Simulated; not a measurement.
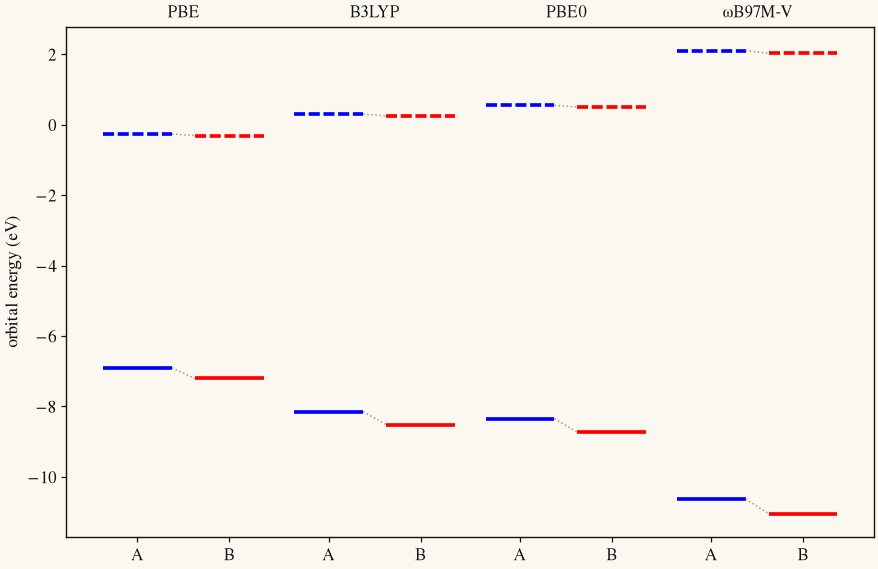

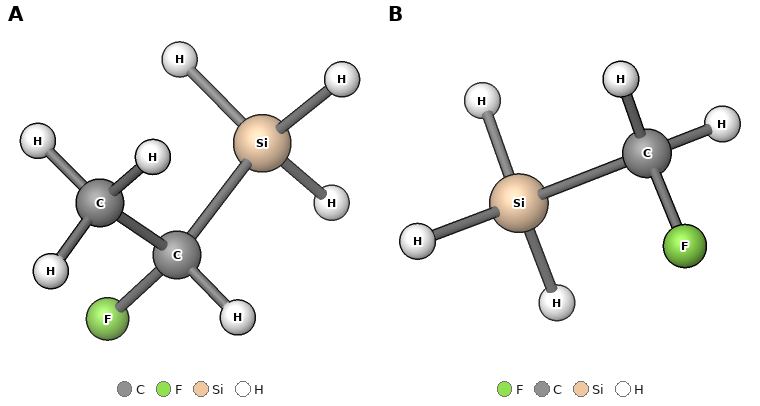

One change: A, C₂H₇FSi (SMILES C[C@@H](F)[SiH3]), becomes B, CH₅FSi (SMILES FC[SiH3]). CH₃ on C is replaced by H. HOMO (solid) and LUMO (dashed) computed in def2-TZVPP at PBE0-D4/def2-TZVP geometries, both minima by their frequencies, gas phase. Empty levels above zero depend strongly on the basis.

What does the change do to HOMO and LUMO?

Answer. PBE: the HOMO falls by 0.31 eV, the LUMO falls by 0.04 eV, and the separation goes from 6.64 to 6.90 eV. B3LYP: the HOMO falls by 0.37 eV, the LUMO falls by 0.05 eV, and the separation goes from 8.45 to 8.76 eV. PBE0: the HOMO falls by 0.39 eV, the LUMO falls by 0.04 eV, and the separation goes from 8.89 to 9.24 eV. ωB97M-V: the HOMO falls by 0.42 eV, the LUMO falls by 0.07 eV, and the separation goes from 12.73 to 13.08 eV.

Do the functionals agree on the effect?

Answer. They agree on the direction for both levels; the HOMO shift lies between −0.42 and −0.31 eV and the LUMO shift between −0.07 and −0.04 eV, while the separations themselves differ by up to 6.2 eV between functionals.
